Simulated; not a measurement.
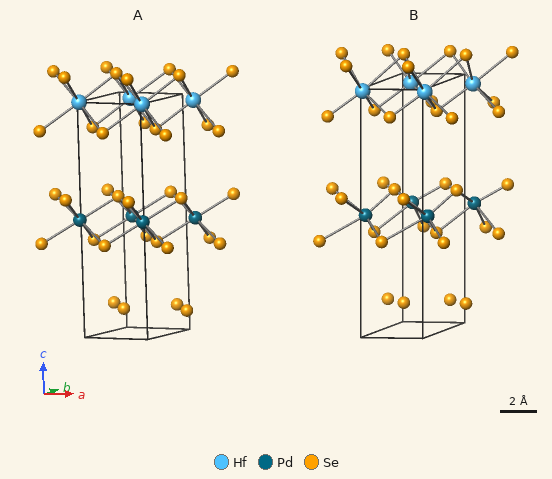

Two geometries of a crystal of HfPdSe4 (a generated structure, set up in P1) (coarse preliminary run), drawn at one scale. One is the start of a relaxation, the other its converged end. Style: ball-and-stick. Shown: the cell of the calculation, repeated 2 × 1 × 1 with one cell outlined, slightly off an axis.

All numbers below come from DFT PBE, scalar-relativistic, plane waves, PAW. Set-up: plane-wave cutoff 420 eV; k-point mesh 4 × 2 × 1; occupations gaussian; smearing width 0.1 eV; no spin polarisation; cell and atoms relaxed; force threshold 0.025 eV/Å; at most 60 steps.

Which of the two is the end point?

Answer. Structure A is the relaxed one. The energy falls by 4.251 eV per cell of the calculation in 10 accepted moves (15 points after the start). Largest force component: 5.1 eV/Å at the start, 0.017 eV/Å at the end. Pressure: 4.47 GPa at the start and −0.04 GPa at the end. The line search rejected the trial steps at points 6, 7, 9, 13 of the run. At 1 point the geometry stayed and the basis and grid were re-selected for the new cell (energy shift of 2.6 meV per cell of the calculation at most each time). The largest move relative to the cell is that of a Se atom, 0.46 Å roughly along [2 3 1]. Largest moves by element: Se 0.46 Å, Pd 0.36 Å, Hf 0.15 Å. The volume changes by −6.3 %, with a 3.744 → 3.777 Å (+0.9 %), b 6.630 → 6.487 Å (−2.2 %), c 14.027 → 13.357 Å (−4.8 %), α 90.0° → 95.1°, β 87.7° → 89.6°, γ 91.2° → 90.0°. Near-neighbour distances that change, for instance: Se–Se 3.253 → 3.771 Å, Pd–Se 3.029 → 2.530 Å, Hf–Se 3.098 → 2.647 Å, Pd–Se 2.953 → 2.531 Å. Among the angles between lasting bonds that change: Se–Hf–Se 159.8° → 179.2°, Se–Pd–Se 160.9° → 179.9°, Pd–Se–Pd 113.6° → 96.5°. The space group stays P1 (No. 1). The run took 2.3 min on 4 threads of Intel(R) Xeon(R) Platinum 8259CL CPU @ 2.50GHz (Skylake/Cascade Lake) (shared host), peak memory 1.2 GiB.

Limits of the set-up: layers or molecules are held without a dispersion correction, so their spacing is unreliable.
